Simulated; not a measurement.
**Li2ZnO2: geometry relaxation (part 1 of 2)**

Li2ZnO2 (Cm, 10 atoms in the cell), computed with DFT PBE, scalar-relativistic, plane waves, PAW, no spin polarisation.

The structure was made by a generator, so it may or may not be a known phase. Figures and captions count atoms from 1; the log counts them from 0 in places.

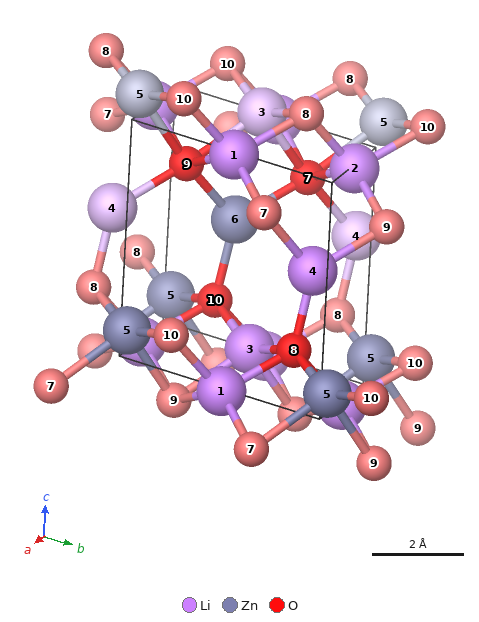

*The starting structure (ball-and-stick view of the cell of the calculation, seen slightly off an axis; neighbours outside the cell are drawn fainter; atoms are numbered from 1 in the order of the input). An atom can appear more than once, as a periodic image.*

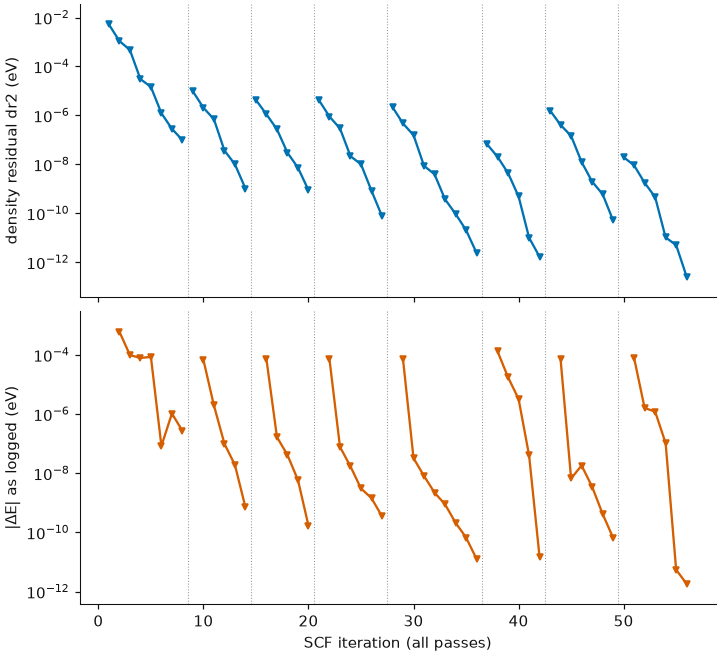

*Convergence of the self-consistent field: density residual dr2 and size of the energy change against the SCF iteration. The dotted lines part the SCF passes of the relaxation: geometry steps, rejected trials and re-solves on a re-selected basis.*

The 8 passes take 6 to 9 iterations each, 56 in all.

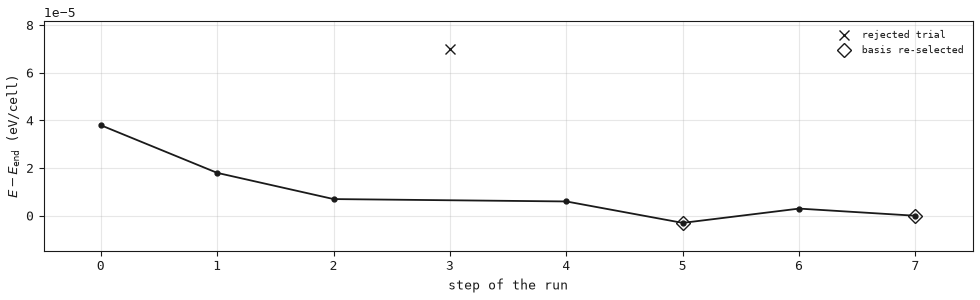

*Progress of the relaxation, step by step (the first geometry is step 0 here and step 1 in the log).*

The energy falls by next to nothing (0.0 meV per cell of the calculation) in 5 geometry steps. Largest force component: 0.0076 eV/Å at the start, 0.00057 eV/Å at the end. Pressure: −0.01 GPa at the start and 0.00 GPa at the end. The line search rejected the trial step at point 3 (counted from 0) and went back. 1 further SCF at an unchanged geometry re-selected the plane-wave basis for the new cell. The atoms keep their places relative to the cell (all moves are under 0.005 Å). The space group stays Cm (No. 8). The energy change given includes the shifts at the re-selections in mid-walk, which come without any move. A last SCF at the same geometry on a re-selected plane-wave basis shifts the energy by next to nothing (0.0 meV per cell of the calculation).

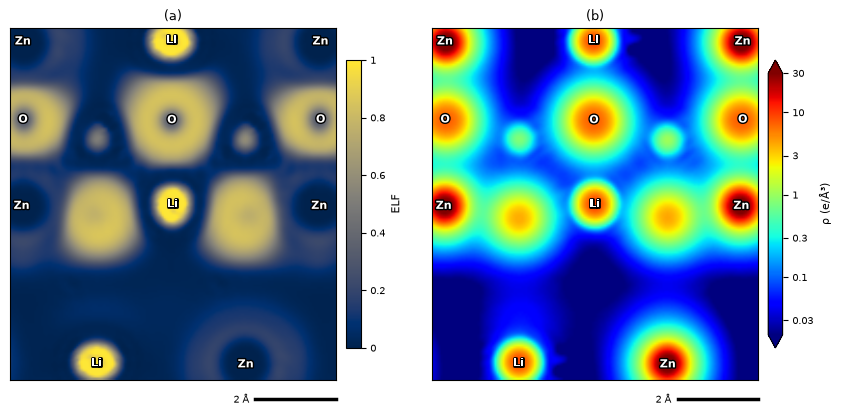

*(a) electron localisation function; (b) valence pseudo-density on the (011) plane of the conventional cell.*

Atoms in the plane: Li, Zn and O. Zn–O (1.95 Å): ρ at the midpoint is about 0.64 e/Å³; the ELF is about 0.25 at the midpoint. Li–O (1.99 Å): ρ at the midpoint is about 0.35 e/Å³; the ELF is about 0.60 at the midpoint. Li–O (1.99 Å): the density is about 0.35 e/Å³ at the midpoint; the ELF is about 0.60 at the midpoint. Li–O (2.09 Å): ρ is about 0.3 e/Å³ halfway; the ELF is about 0.55 at the midpoint. Away from the nuclei the density in this plane falls to 0.006 e/Å³ at its lowest. The strong features right at Li lie inside the PAW spheres (semicore, d or f shells) and say nothing about bonding. Core electrons are frozen (PAW), so the fields are smoothed inside the atomic spheres.

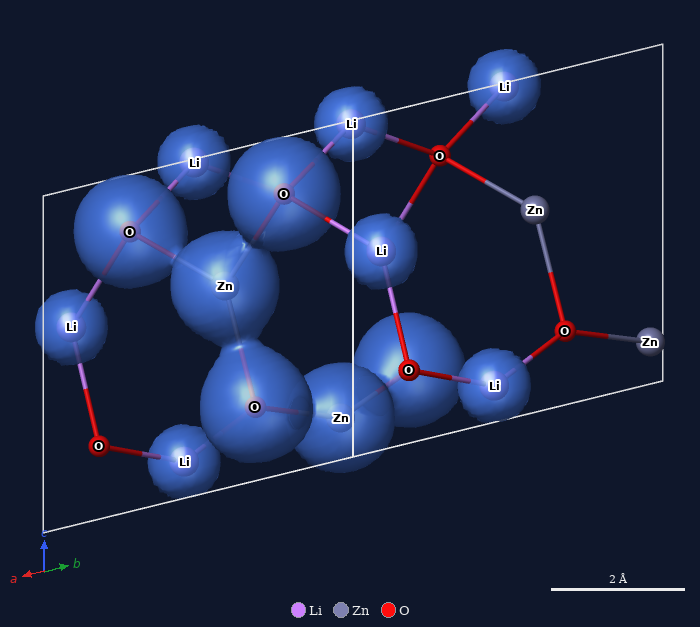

*Isosurface of the valence electron density at 0.6 e/Å³ (blue), seen along [110]. Sticks mark near contacts. The outline is the cell set on symmetry axes.*

At this value the density breaks into separate islands; it holds about 80 % of the electrons treated as valence (semicore included). It is pinched off along the Li–O (1.84 Å) and Li–O (1.91 Å) contacts. On the grid the lowest density along these lines, outside the cores, is 0.38 e/Å³ (Li–O, 1.84 Å), 0.77 e/Å³ (Zn–O, 1.87 Å), 0.31 e/Å³ (Li–O, 1.91 Å) and 0.68 e/Å³ (Zn–O, 1.92 Å).

The input and output of the run follow.

**The input**
```yaml
crystal:
  lattice:
    - [3.7070109, -3.172318, 0.0]
    - [3.7070109, 3.172318, 0.0]
    - [-1.8562065, 0.0, 4.942529]
  atoms:
    - { symbol: Li, position: [0.006123, 0.512473, 0.989557] }
    - { symbol: Li, position: [0.512473, 0.006123, 0.989557] }
    - { symbol: Li, position: [0.544565, 0.544565, 0.108732] }
    - { symbol: Li, position: [0.908969, 0.908969, 0.589532] }
    - { symbol: Zn, position: [0.040269, 0.040269, 0.125134] }
    - { symbol: Zn, position: [0.412766, 0.412766, 0.600413] }
    - { symbol: O, position: [0.222113, 0.719155, 0.831031] }
    - { symbol: O, position: [0.818674, 0.818674, 0.216287] }
    - { symbol: O, position: [0.719155, 0.222113, 0.831031] }
    - { symbol: O, position: [0.314476, 0.314476, 0.218723] }
basis:
  ecutwfc: 420
kpoints:
  mp_grid: { grid: [6, 6, 6] }
hamiltonian:
  xc: pbe
scf:
  occupations: { method: fixed }
output:
  forces: true
  stress: true
  eigenvalues: true
  write_density: true
  write_potential: true
  elf: true
  volumetric_format: npy
relax:
  adjacent_minimum: "off"
  f_tol: 0.001
  max_steps: 60
  cell: { stress_tol: 0.01 }
```

Launched with:
```bash
dft run input.yaml --threads 4 --pin off --max-ram 8192MiB --backend cpu --events-out ev --progress --plain --runs-dir out
```

**The program's output**
```
Engine: dft, x86_64-unknown-linux-gnu
Pseudopotentials: kind: paw
Pseudopotential: Li, paw, valence charge 3, recommended cutoff 420 eV (normal), Li.paw
Pseudopotential: Zn, paw, valence charge 12, recommended cutoff 420 eV (normal), Zn.paw
Pseudopotential: O, paw, valence charge 6, recommended cutoff 420 eV (normal), O.paw
Functional definition: PBE
  parameter kappa = 0.804
  parameter beta = 0.06672455060314922
  exchange = pbe_x(kappa = kappa, mu = beta*pi^2/3)
  correlation = pbe_c(beta = beta)
Crystal: 10 atoms, lattice volume = 116.246 Å³
Basis set: ecut = 420 eV, 2285 PW (Γ), exchange–correlation on 72×72×72 points (8 copies of the dense FFT grid, shifted against one another)
Bands: 40, of which v1, the nominal top of the filled ones, is band 30 counted from 1 (29 counted from 0)
Symmetry: 2 space group operations
Space group: Cm (ITA 8), of the structure as read, at distance tolerance 4.9e-5 Å
k-points: 68 of 216 (time reversal used)
Non-local potential: Li, projectors of the file, l = 0: 3, l = 1: 2, l = 2: 1
Non-local potential: Zn, projectors of the file, l = 0: 2, l = 1: 2, l = 2: 3, l = 3: 1
Non-local potential: O, projectors of the file, l = 0: 2, l = 1: 2, l = 2: 1
PAW form: soft (Blöchl's): semilocal exchange-correlation on the pseudo side does not see the compensation charge
PAW one-centre angular grid: Li, 110 points (default); XC on 64 Gauss nodes
PAW one-centre angular grid: Zn, 590 points (default); XC on 64 Gauss nodes
PAW one-centre angular grid: O, 110 points (default); XC on 64 Gauss nodes
Initial density: superposition of atomic densities (neutral atoms: chi_scale 0, normalization atom), corrected by the library's trained network
Initial wavefunctions: pseudopotential atomic-orbital guess
Functional: x = pbe(κ = 0.804, μ = 0.2195149727645171), c = pbe(β = 0.06672455060314922)
SCF iter   1: F=—  HF=-9732.843673 eV  |F-HF|=—  |Δ(HF+E_count)|=         —  Δρ=1.99e-3  dr2=5.24e-3  ethr=1.77e-3  ⟨swp⟩=5.0  Hψ=10164  notcnv=0  defer=543
preconditioner: auto → Resta (q_TF=auto, 2.444 Å⁻¹)  ε∞=4.6  [insulator: Δε(μ)=1.837 eV  Ē_g=13.165 eV  n_scr=24 (ndim 8)  ℏωp=24.8 eV  f_vac=0.124  ε∞_Penn≈4.6]
SCF iter   2: F=—  HF=-9732.843053 eV  |F-HF|=—  |Δ(HF+E_count)|=   6.19e-4  Δρ=1.00e-3  dr2=1.10e-3  ethr=8.73e-6  ⟨swp⟩=2.0  Hψ=4753  notcnv=0  defer=544
SCF iter   3: F=—  HF=-9732.843153 eV  |F-HF|=—  |Δ(HF+E_count)|=   9.97e-5  Δρ=5.03e-4  dr2=4.73e-4  ethr=1.84e-6  ⟨swp⟩=2.0  Hψ=4011  notcnv=0  defer=544
SCF iter   4: F=—  HF=-9732.843232 eV  |F-HF|=—  |Δ(HF+E_count)|=   7.90e-5  Δρ=1.91e-4  dr2=3.06e-5  ethr=7.88e-7  ⟨swp⟩=2.0  Hψ=4011  notcnv=0  defer=544
SCF iter   5: F=—  HF=-9732.843319 eV  |F-HF|=—  |Δ(HF+E_count)|=   8.65e-5  Δρ=1.17e-4  dr2=1.46e-5  ethr=5.11e-8  ⟨swp⟩=2.0  Hψ=4059  notcnv=0  defer=349
SCF iter   6: F=—  HF=-9732.843319 eV  |F-HF|=—  |Δ(HF+E_count)|=   8.37e-8  Δρ=3.05e-5  dr2=1.23e-6  ethr=2.44e-8  ⟨swp⟩=2.0  Hψ=4059  notcnv=0  defer=351
SCF iter   7: F=—  HF=-9732.843320 eV  |F-HF|=—  |Δ(HF+E_count)|=   1.05e-6  Δρ=1.44e-5  dr2=2.83e-7  ethr=2.05e-9  ⟨swp⟩=2.0  Hψ=4095  notcnv=0  defer=355
SCF iter   8: F=-9732.843320 eV  HF=-9732.843320 eV  |F-HF|=9.81e-9  |Δ(HF+E_count)|=   2.72e-7  Δρ=9.44e-6  dr2=9.82e-8  ethr=1.67e-10  ⟨swp⟩=16.1  Hψ=22093  notcnv=0
SCF 1 converged in 8 iterations: F = -9732.843320 eV  dr2 = 9.82e-8
  greatest PAW one-centre occupation: 1.000 electrons in one spin orbital (limit 2), on the Li atom at site 1 (counted from 0), in its partial waves of l = 0
relax step   1: F+E_penalty+E_count = -9732.84332004 eV  Δ(F+E_penalty+E_count) = +0.000e0 eV  max|allowed force component| = 7.551e-3 eV/Å  Δτ_max = 0.0000 Å  P = -0.009 GPa  Ω = 116.246 Å³  (8 SCF iters, dr2 threshold 1.00e-7 eV, accepted)
Initial density: handed on by an earlier stage of this run
Initial wavefunctions: those handed on with the density
iter 1 solved again at ethr=1.59e-8 eV; its pass at ethr=3.10e-3 eV (dr2=9.57e-6 eV) is discarded
SCF iter   1: F=—  HF=-9732.843274 eV  |F-HF|=—  |Δ(HF+E_count)|=         —  Δρ=1.24e-4  dr2=9.54e-6  ethr=1.59e-8  ⟨swp⟩=3.0  Hψ=9729  notcnv=0  defer=341
preconditioner: auto → Resta (q_TF=auto, 2.444 Å⁻¹)  ε∞=4.6  [insulator: Δε(μ)=1.856 eV  Ē_g=13.144 eV  n_scr=24 (ndim 8)  ℏωp=24.8 eV  f_vac=0.124  ε∞_Penn≈4.6]
SCF iter   2: F=—  HF=-9732.843342 eV  |F-HF|=—  |Δ(HF+E_count)|=   6.79e-5  Δρ=5.91e-5  dr2=2.06e-6  ethr=1.59e-8  ⟨swp⟩=2.0  Hψ=4317  notcnv=0  defer=341
SCF iter   3: F=—  HF=-9732.843340 eV  |F-HF|=—  |Δ(HF+E_count)|=   1.96e-6  Δρ=2.59e-5  dr2=6.97e-7  ethr=3.44e-9  ⟨swp⟩=2.0  Hψ=4147  notcnv=0  defer=341
SCF iter   4: F=—  HF=-9732.843340 eV  |F-HF|=—  |Δ(HF+E_count)|=   9.99e-8  Δρ=4.96e-6  dr2=3.68e-8  ethr=1.16e-9  ⟨swp⟩=2.0  Hψ=4147  notcnv=0  defer=341
SCF iter   5: F=—  HF=-9732.843340 eV  |F-HF|=—  |Δ(HF+E_count)|=   1.90e-8  Δρ=3.23e-6  dr2=1.00e-8  ethr=6.14e-11  ⟨swp⟩=2.6  Hψ=4176  notcnv=0  defer=341
SCF iter   6: F=-9732.843340 eV  HF=-9732.843340 eV  |F-HF|=7.44e-10  |Δ(HF+E_count)|=  7.06e-10  Δρ=8.94e-7  dr2=1.03e-9  ethr=5.94e-12  ⟨swp⟩=10.1  Hψ=17059  notcnv=0
SCF 2 converged in 6 iterations: F = -9732.843340 eV  dr2 = 1.03e-9
relax step   2: F+E_penalty+E_count = -9732.84334015 eV  Δ(F+E_penalty+E_count) = -2.011e-5 eV  max|allowed force component| = 6.688e-3 eV/Å  Δτ_max = 0.0008 Å  P = -0.005 GPa  Ω = 116.246 Å³  energy of the carried Pulay correction = +2.419e-6 eV  (6 SCF iters, dr2 threshold 3.56e-9 eV, accepted)
Crystal: 10 atoms, lattice volume = 116.244 Å³
iter 1 solved again at ethr=7.45e-9 eV; its pass at ethr=3.10e-3 eV (dr2=4.47e-6 eV) is discarded
SCF iter   1: F=—  HF=-9732.843280 eV  |F-HF|=—  |Δ(HF+E_count)|=         —  Δρ=9.07e-5  dr2=4.26e-6  ethr=7.45e-9  ⟨swp⟩=2.0  Hψ=10198  notcnv=0  defer=341
preconditioner: auto → Resta (q_TF=auto, 2.444 Å⁻¹)  ε∞=4.6  [insulator: Δε(μ)=1.856 eV  Ē_g=13.145 eV  n_scr=24 (ndim 8)  ℏωp=24.8 eV  f_vac=0.124  ε∞_Penn≈4.6]
SCF iter   2: F=—  HF=-9732.843351 eV  |F-HF|=—  |Δ(HF+E_count)|=   7.10e-5  Δρ=4.51e-5  dr2=1.11e-6  ethr=7.10e-9  ⟨swp⟩=2.0  Hψ=4307  notcnv=0  defer=341
SCF iter   3: F=—  HF=-9732.843351 eV  |F-HF|=—  |Δ(HF+E_count)|=   1.68e-7  Δρ=1.57e-5  dr2=2.70e-7  ethr=1.84e-9  ⟨swp⟩=2.0  Hψ=4074  notcnv=0  defer=341
SCF iter   4: F=—  HF=-9732.843351 eV  |F-HF|=—  |Δ(HF+E_count)|=   4.14e-8  Δρ=4.77e-6  dr2=2.99e-8  ethr=4.50e-10  ⟨swp⟩=2.0  Hψ=4147  notcnv=0  defer=341
SCF iter   5: F=—  HF=-9732.843351 eV  |F-HF|=—  |Δ(HF+E_count)|=   5.90e-9  Δρ=2.63e-6  dr2=7.29e-9  ethr=4.98e-11  ⟨swp⟩=2.1  Hψ=3840  notcnv=0  defer=341
SCF iter   6: F=-9732.843351 eV  HF=-9732.843351 eV  |F-HF|=1.46e-11  |Δ(HF+E_count)|=  1.69e-10  Δρ=9.59e-7  dr2=8.77e-10  ethr=4.66e-12  ⟨swp⟩=9.6  Hψ=16871  notcnv=0
SCF 3 converged in 6 iterations: F = -9732.843351 eV  dr2 = 8.77e-10
relax step   3: F+E_penalty+E_count = -9732.84335087 eV  Δ(F+E_penalty+E_count) = -1.072e-5 eV  max|allowed force component| = 3.133e-3 eV/Å  Δτ_max = 0.0006 Å  P = -0.000 GPa  Ω = 116.244 Å³  energy of the carried Pulay correction = +6.983e-6 eV  (6 SCF iters, dr2 threshold 2.80e-9 eV, accepted)
Crystal: 10 atoms, lattice volume = 116.265 Å³
iter 1 solved again at ethr=6.94e-9 eV; its pass at ethr=3.10e-3 eV (dr2=4.17e-6 eV) is discarded
SCF iter   1: F=—  HF=-9732.843217 eV  |F-HF|=—  |Δ(HF+E_count)|=         —  Δρ=7.89e-5  dr2=4.17e-6  ethr=6.94e-9  ⟨swp⟩=2.0  Hψ=9657  notcnv=0  defer=341
preconditioner: auto → Resta (q_TF=auto, 2.443 Å⁻¹)  ε∞=4.6  [insulator: Δε(μ)=1.856 eV  Ē_g=13.143 eV  n_scr=24 (ndim 8)  ℏωp=24.8 eV  f_vac=0.125  ε∞_Penn≈4.6]
SCF iter   2: F=—  HF=-9732.843288 eV  |F-HF|=—  |Δ(HF+E_count)|=   7.07e-5  Δρ=3.90e-5  dr2=8.94e-7  ethr=6.94e-9  ⟨swp⟩=2.0  Hψ=4351  notcnv=0  defer=341
SCF iter   3: F=—  HF=-9732.843288 eV  |F-HF|=—  |Δ(HF+E_count)|=   7.80e-8  Δρ=1.66e-5  dr2=2.94e-7  ethr=1.49e-9  ⟨swp⟩=3.0  Hψ=4148  notcnv=0  defer=341
SCF iter   4: F=—  HF=-9732.843288 eV  |F-HF|=—  |Δ(HF+E_count)|=   1.70e-8  Δρ=3.88e-6  dr2=2.15e-8  ethr=4.90e-10  ⟨swp⟩=2.9  Hψ=3997  notcnv=0  defer=341
SCF iter   5: F=—  HF=-9732.843288 eV  |F-HF|=—  |Δ(HF+E_count)|=   3.06e-9  Δρ=3.11e-6  dr2=1.01e-8  ethr=3.58e-11  ⟨swp⟩=2.0  Hψ=4147  notcnv=0  defer=341
SCF iter   6: F=—  HF=-9732.843288 eV  |F-HF|=—  |Δ(HF+E_count)|=   1.44e-9  Δρ=9.07e-7  dr2=8.33e-10  ethr=1.68e-11  ⟨swp⟩=2.0  Hψ=4147  notcnv=0  defer=341
SCF iter   7: F=-9732.843288 eV  HF=-9732.843288 eV  |F-HF|=6.18e-11  |Δ(HF+E_count)|=  3.51e-10  Δρ=2.33e-7  dr2=7.66e-11  ethr=1.02e-12  ⟨swp⟩=9.1  Hψ=15611  notcnv=0
SCF 4 converged in 7 iterations: F = -9732.843288 eV  dr2 = 7.66e-11
relax step   4: F+E_penalty+E_count = -9732.84328802 eV  Δ(F+E_penalty+E_count) = +6.284e-5 eV  max|allowed force component| = 2.399e-3 eV/Å  Δτ_max = 0.0006 Å  P = -0.010 GPa  Ω = 116.265 Å³  energy of the carried Pulay correction = -5.562e-5 eV  (7 SCF iters, dr2 threshold 6.13e-10 eV, rejected (line search))
iter 1 solved again at ethr=3.60e-9 eV; its pass at ethr=3.10e-3 eV (dr2=2.16e-6 eV) is discarded
SCF iter   1: F=—  HF=-9732.843281 eV  |F-HF|=—  |Δ(HF+E_count)|=         —  Δρ=5.26e-5  dr2=2.18e-6  ethr=3.60e-9  ⟨swp⟩=2.2  Hψ=9181  notcnv=0  defer=341
SCF iter   2: F=—  HF=-9732.843352 eV  |F-HF|=—  |Δ(HF+E_count)|=   7.14e-5  Δρ=2.64e-5  dr2=4.69e-7  ethr=3.60e-9  ⟨swp⟩=2.0  Hψ=4351  notcnv=0  defer=341
SCF iter   3: F=—  HF=-9732.843352 eV  |F-HF|=—  |Δ(HF+E_count)|=   3.24e-8  Δρ=1.22e-5  dr2=1.56e-7  ethr=7.81e-10  ⟨swp⟩=2.6  Hψ=3703  notcnv=0  defer=341
SCF iter   4: F=—  HF=-9732.843352 eV  |F-HF|=—  |Δ(HF+E_count)|=   8.12e-9  Δρ=2.65e-6  dr2=8.68e-9  ethr=2.60e-10  ⟨swp⟩=2.9  Hψ=4361  notcnv=0  defer=341
SCF iter   5: F=—  HF=-9732.843352 eV  |F-HF|=—  |Δ(HF+E_count)|=   2.22e-9  Δρ=2.17e-6  dr2=3.94e-9  ethr=1.45e-11  ⟨swp⟩=2.0  Hψ=3943  notcnv=0  defer=341
SCF iter   6: F=—  HF=-9732.843352 eV  |F-HF|=—  |Δ(HF+E_count)|=  8.89e-10  Δρ=5.88e-7  dr2=3.73e-10  ethr=6.56e-12  ⟨swp⟩=2.0  Hψ=3917  notcnv=0  defer=341
SCF iter   7: F=—  HF=-9732.843352 eV  |F-HF|=—  |Δ(HF+E_count)|=  2.13e-10  Δρ=2.68e-7  dr2=9.50e-11  ethr=1.00e-12  ⟨swp⟩=2.0  Hψ=3693  notcnv=0  defer=341
SCF iter   8: F=—  HF=-9732.843352 eV  |F-HF|=—  |Δ(HF+E_count)|=  6.73e-11  Δρ=1.48e-7  dr2=2.06e-11  ethr=1.00e-12  ⟨swp⟩=2.0  Hψ=3859  notcnv=0  defer=341
SCF iter   9: F=-9732.843352 eV  HF=-9732.843352 eV  |F-HF|=3.64e-12  |Δ(HF+E_count)|=  1.27e-11  Δρ=4.22e-8  dr2=2.42e-12  ethr=1.00e-12  ⟨swp⟩=7.0  Hψ=14552  notcnv=0
SCF 5 converged in 9 iterations: F = -9732.843352 eV  dr2 = 2.42e-12
relax step   5: F+E_penalty+E_count = -9732.84335241 eV  Δ(F+E_penalty+E_count) = -1.546e-6 eV  max|allowed force component| = 5.337e-4 eV/Å  Δτ_max = 0.0004 Å  P = +0.000 GPa  Ω = 116.244 Å³  energy of the carried Pulay correction = +6.138e-6 eV  (9 SCF iters, accepted)
Initial wavefunctions: pseudopotential atomic-orbital guess (no wavefunctions were taken with the density)
iter 1 solved again at ethr=2.80e-8 eV; its pass at ethr=3.10e-3 eV (dr2=1.68e-5 eV) is discarded
```

The PBE cell relaxation behind this (10 atoms in its input) took 48 s (wall time) on 4 threads of Intel Xeon Platinum 8488C (Sapphire Rapids), with a peak memory of 0.63 GiB. The host was shared, and the program was a development build.
